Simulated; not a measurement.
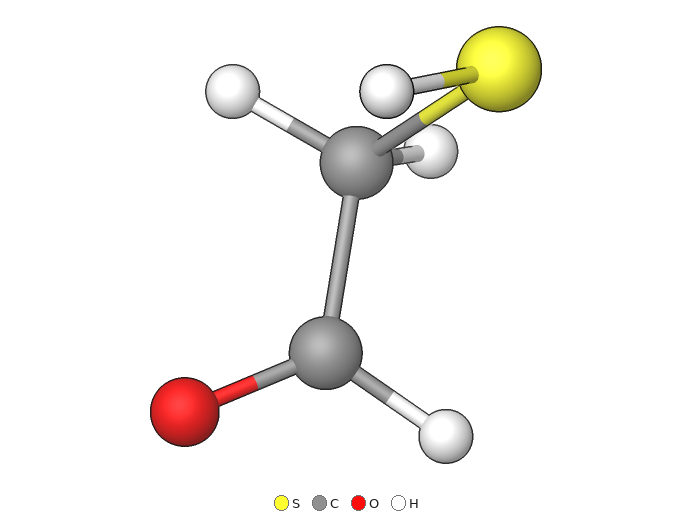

The picture shows a molecular structure as a ball-and-stick model.

Give the formula.

Answer. C₂H₄OS, 8 atoms: 2 carbon, 4 hydrogen, 1 oxygen and 1 sulfur.

How many atoms are distinct by symmetry?

Answer. 8: 1 S, 1 C, 1 C, 1 O, 1 H, 1 H, 1 H, 1 H.

How many bonds of each kind are drawn?

Answer. 3 C–H, 1 C–S, 1 C–C, 1 S–H, 1 C–O. Sticks follow a distance rule.

More results for the same structure follow; atom numbers are the same in all pictures, views and colours differ. The computed structure is the end point of a PBE0-D4/def2-TZVP optimisation. No frequency run is at hand to confirm it as a minimum.

Shape

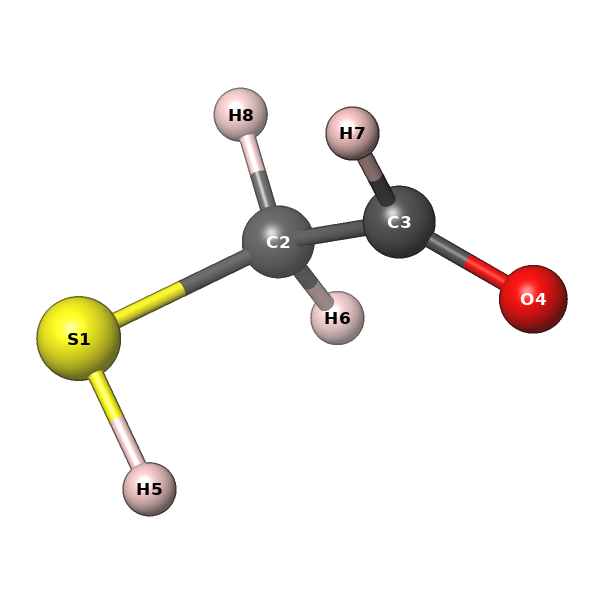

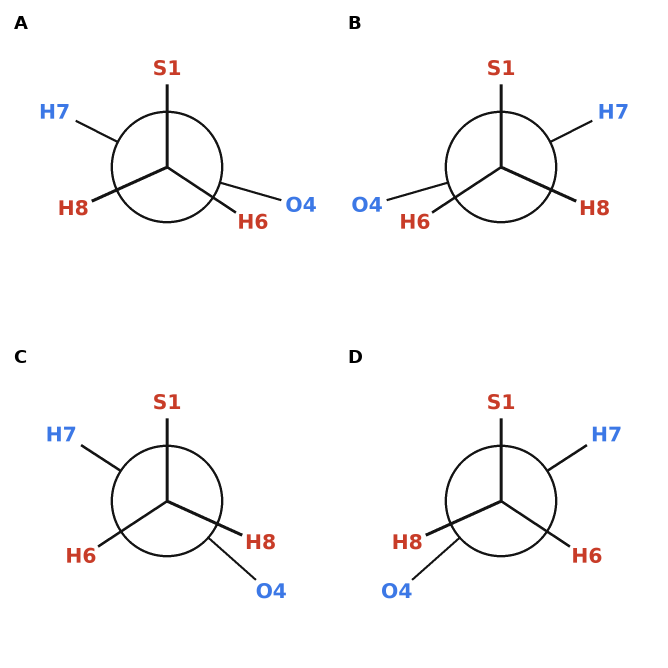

Distant atoms are faded towards the background colour. Bonds that would overlap in a projection are set slightly apart. No frequency run is at hand to confirm it as a minimum.

Which Newman projection shows the view along C2–C3, with C2 in front?

Answer. A. The torsion angle S1–C2–C3–O4 is 114°, anticlinal.

Dipole moment

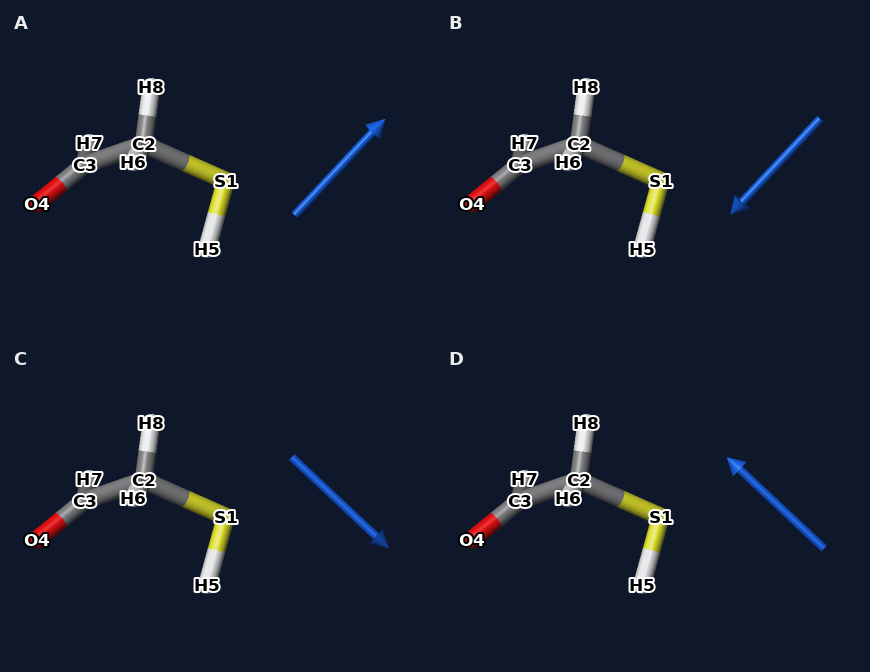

The same molecule four times, each with an arrow. No frequency run is at hand to confirm it as a minimum. Properties computed with RKS PBE0-D4/def2-TZVP.

Which arrow points along the dipole moment, from the negative to the positive end?

Answer. A. The dipole moment is 1.69 D; it points from the side of O4 to the side of H8 (the outermost atoms at the two ends).

Charges

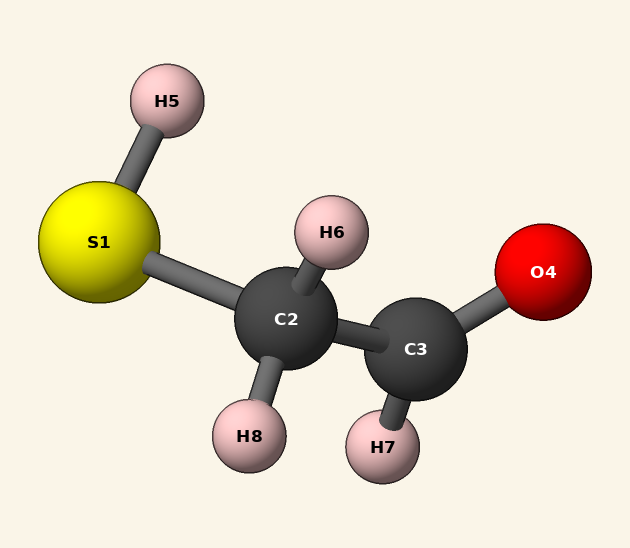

The questions are on Mulliken charges. No frequency run is at hand to confirm it as a minimum. Method: RKS PBE0-D4/def2-TZVP.

Which atom carries the highest charge (most positive or least negative)?

Answer. H5 (0.16 e).

And the lowest?

Answer. O4 (−0.26 e).

List the Mulliken charges.

```
atom  value (e)
  S1      −0.21
  C2      −0.13
  C3       0.08
  O4      −0.26
  H5       0.16
  H6       0.14
  H7       0.08
  H8       0.14
```

Electronic properties

No frequency run is at hand to confirm it as a minimum. Properties computed with RKS PBE0-D4/def2-TZVPP.

Predict the main results.

- HOMO energy (Kohn–Sham orbital): −7.32 eV
- LUMO energy (Kohn–Sham orbital): −1.10 eV
- HOMO–LUMO gap: 6.22 eV
- dispersion correction: −11.6 kJ/mol

Mulliken values depend strongly on the basis set and can even reverse the polarity of a bond.

Wall-clock times with 8 atoms in the input: PBE0-D4/def2-TZVPP, 3.2 s; PBE0-D4/def2-TZVP, 34 s. They ran on 2 threads of Arm Neoverse V1. Launch command: `dft run in.yaml --threads 2 --pin off --events-out ev --progress --plain --max-ram 4352MiB`. This isn't a like-for-like benchmark. The hosts were shared, so the times are rough. The program was a development build.
